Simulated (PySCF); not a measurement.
# One shape, several levels: C4H8O2 (SMILES CCC(=O)OC)

Wanted: a comparison of 3 runs (HF/STO-3G, B3LYP/6-31G*, M06-2X/6-311+G**) of C4H8O2. The job is set up through a Python script.

The results are computed with PySCF 2.14.0.

## (1) The system as given

C4H8O2: 14 atoms, total charge 0, spin state singlet. SMILES: `CCC(=O)OC`. Geometry: relaxed at PBE0-D4/def2-TZVP. This is one conformer, not always the lowest.

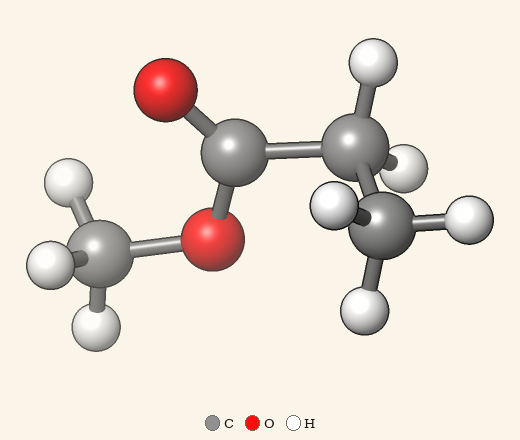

The structure, seen from a chosen angle (carbon grey, oxygen red, hydrogen white).

## (2) Energy and forces at HF/STO-3G (run 1)

Contents of calc.py:

```python
import pyscf.grad
from pyscf import gto

mol = gto.Mole()
mol.atom = [
    ('C', (-1.214090, -1.633170, -0.058440)),
    ('C', (-0.279250, -0.963940, 0.944990)),
    ('C', (0.026370, 0.447990, 0.533810)),
    ('O', (-0.528030, 1.430010, 0.949350)),
    ('O', (0.986550, 0.486970, -0.402400)),
    ('C', (1.298800, 1.783760, -0.898420)),
    ('H', (-2.152270, -1.081120, -0.143780)),
    ('H', (-1.448550, -2.650380, 0.259820)),
    ('H', (-0.754700, -1.684520, -1.047180)),
    ('H', (0.654630, -1.525430, 1.018820)),
    ('H', (-0.742880, -0.921330, 1.930860)),
    ('H', (1.655140, 2.427890, -0.093300)),
    ('H', (0.419600, 2.244500, -1.351260)),
    ('H', (2.078680, 1.638770, -1.642860)),
]
mol.max_memory = 1860
mol.verbose = 4
mol.basis = 'sto-3g'
mol.build()

myscf = mol.RHF()
myscf.conv_tol = 1e-10
myscf.kernel()
if not myscf.converged:
    myscf = myscf.newton().run(myscf.mo_coeff, myscf.mo_occ)

e_tot = myscf.e_tot
print(f'total energy: {e_tot:.8f} hartree')
grad = myscf.Gradients().kernel()
myscf.analyze()
```

Command:

```
OMP_NUM_THREADS=1 python calc.py
```

What it wrote:

```text
PySCF version 2.14.0

[... 85 lines left out ...]
Nuclear Repulsion Energy =             247.488843724595739
[... 7 lines left out ...]
MO #2   energy= -20.245586501324   occ= 2
[... 5 lines left out ...]
MO #8   energy= -1.28247660791892  occ= 2
[... 5 lines left out ...]
MO #14  energy= -0.611646578930544 occ= 2
[... 5 lines left out ...]
MO #20  energy= -0.467214884174858 occ= 2
[... 5 lines left out ...]
MO #26  energy= 0.55042927339589   occ= 0
[... 5 lines left out ...]
MO #32  energy= 0.712260953349274  occ= 0
[... 5 lines left out ...]
MO #38  energy= 1.04720613587868   occ= 0
[... 55 lines left out ...]
Dipole moment(X, Y, Z, Debye):  0.55197, -0.66861, -0.63555
```

Wall time 7.2 s (1 thread of Intel Xeon at 2.50GHz (Skylake/Cascade Lake), shared host); peak memory 0.12 GiB.

## (3) Energy and gradient at B3LYP/6-31G(d) (spherical functions) (run 2)

Contents of input.py:

```python
import pyscf.grad
from pyscf import gto, dft

molecule = gto.Mole()
molecule.atom = '''
C       -1.214090      -1.633170      -0.058440
C       -0.279250      -0.963940       0.944990
C        0.026370       0.447990       0.533810
O       -0.528030       1.430010       0.949350
O        0.986550       0.486970      -0.402400
C        1.298800       1.783760      -0.898420
H       -2.152270      -1.081120      -0.143780
H       -1.448550      -2.650380       0.259820
H       -0.754700      -1.684520      -1.047180
H        0.654630      -1.525430       1.018820
H       -0.742880      -0.921330       1.930860
H        1.655140       2.427890      -0.093300
H        0.419600       2.244500      -1.351260
H        2.078680       1.638770      -1.642860
'''
molecule.max_memory = 1860
molecule.basis = '6-31g*'
molecule.verbose = 4
molecule.build()

ks = dft.RKS(molecule, xc='b3lyp')
ks.grids.level = 5
ks.conv_tol = 1e-10
ks.kernel()
if not ks.converged:
    ks = ks.newton().run(ks.mo_coeff, ks.mo_occ)

energy = ks.e_tot
print(f'total energy: {energy:.8f} hartree')
grad = ks.Gradients().kernel()
ks.analyze()
```

Command:

```
OMP_NUM_THREADS=1 python input.py
```

What it wrote:

```text
PySCF version 2.14.0

[... 100 lines left out ...]
Nuclear Repulsion Energy =             247.488843724595739
[... 14 lines left out ...]
MO #9   energy= -0.792946543410037 occ= 2
[... 12 lines left out ...]
MO #22  energy= -0.350316545896944 occ= 2
[... 12 lines left out ...]
MO #35  energy= 0.225313860645178  occ= 0
[... 12 lines left out ...]
MO #48  energy= 0.72484192432659   occ= 0
[... 12 lines left out ...]
MO #61  energy= 0.994636378116885  occ= 0
[... 12 lines left out ...]
MO #74  energy= 1.73387121901019   occ= 0
[... 12 lines left out ...]
MO #87  energy= 2.23387569022762   occ= 0
[... 12 lines left out ...]
MO #100 energy= 3.15623505072787   occ= 0
[... 117 lines left out ...]
Dipole moment(X, Y, Z, Debye):  0.93478, -1.07394, -1.06383
```

Wall time 84 s (1 thread of Intel Xeon at 2.50GHz (Skylake/Cascade Lake), shared host); peak memory 1 GiB.

## (4) Energy and gradient at M06-2X/6-311+G(d,p) (run 3)

Contents of job.py:

```python
# CCC(=O)OC
import pyscf.grad
from pyscf import gto, dft

mol = gto.M(
    atom='''
C   -1.214090  -1.633170  -0.058440
C   -0.279250  -0.963940   0.944990
C    0.026370   0.447990   0.533810
O   -0.528030   1.430010   0.949350
O    0.986550   0.486970  -0.402400
C    1.298800   1.783760  -0.898420
H   -2.152270  -1.081120  -0.143780
H   -1.448550  -2.650380   0.259820
H   -0.754700  -1.684520  -1.047180
H    0.654630  -1.525430   1.018820
H   -0.742880  -0.921330   1.930860
H    1.655140   2.427890  -0.093300
H    0.419600   2.244500  -1.351260
H    2.078680   1.638770  -1.642860
''',
    verbose=3,
    charge=0,
    basis='6-311+g**',
    spin=0,
    max_memory=1860,
)

calc0 = dft.RKS(mol)
calc0.xc = 'm06-2x'
calc0.grids.level = 5
calc0.conv_tol = 1e-10
calc0.kernel()
if not calc0.converged:
    calc0 = calc0.newton().run(calc0.mo_coeff, calc0.mo_occ)

e_final = calc0.e_tot
print(f'total energy: {e_final:.8f} hartree')
grad = calc0.Gradients().kernel()
calc0.analyze()
```

Command:

```
OMP_NUM_THREADS=1 python job.py
```

What it wrote:

```text
converged SCF energy = -307.655962589184
[... 21 lines left out ...]
MO #12  energy= -0.65341811496506  occ= 2
[... 20 lines left out ...]
MO #33  energy= 0.0821127969420862 occ= 0
[... 20 lines left out ...]
MO #54  energy= 0.3040027919541    occ= 0
[... 20 lines left out ...]
MO #75  energy= 0.692863704448763  occ= 0
[... 20 lines left out ...]
MO #96  energy= 1.34416350982436   occ= 0
[... 20 lines left out ...]
MO #117 energy= 1.83015009326638   occ= 0
[... 20 lines left out ...]
MO #138 energy= 2.61200358501237   occ= 0
[... 20 lines left out ...]
MO #159 energy= 3.71442270249517   occ= 0
[... 20 lines left out ...]
MO #180 energy= 50.1149048891068   occ= 0
[... 15 lines left out ...]
Dipole moment(X, Y, Z, Debye):  0.95125, -1.23433, -1.08487
```

It took 6.4 min on 1 thread of Intel Xeon at 2.50GHz (Skylake/Cascade Lake), shared host; peak memory 2.5 GiB.

## (5) All runs side by side

| run | level | integration grid | energy (Eh) | dipole moment (D) | HOMO energy (eV) | LUMO energy (eV) | wall time |
| --- | --- | --- | --- | --- | --- | --- | --- |
| 1 | HF/STO-3G | – | -301.965410 | 1.08 | -9.07 | 8.69 | 7.2 s |
| 2 | B3LYP/6-31G* (spherical functions) | 5 | -307.695528 | 1.78 | -7.20 | 0.49 | 84 s |
| 3 | M06-2X/6-311+G** | 5 | -307.655963 | 1.90 | -9.59 | 0.33 | 6.4 min |

## (6) What came out

| quantity | value |
| --- | --- |
| run 3: total energy | -307.65596 Eh |
| run 3: dipole moment | 1.90 D |
| run 3: HOMO energy | -9.59 eV |
| run 3: LUMO energy | 0.33 eV |
| run 3: HOMO–LUMO gap | 9.92 eV |
| run 3: largest force on an atom | 0.290 eV/Å |

In words: The dipole moment (its size) runs from 1.08 D (HF/STO-3G) to 1.90 D (M06-2X/6-311+G**). The two ends differ in method and basis. The HOMO–LUMO gap runs from 7.70 eV (B3LYP/6-31G*) to 17.77 eV (HF/STO-3G). Totals of different functionals can't be ranked against each other. In run 1 the basis is minimal, so the values are rough. All runs together took 7.9 min, the longest 6.4 min.
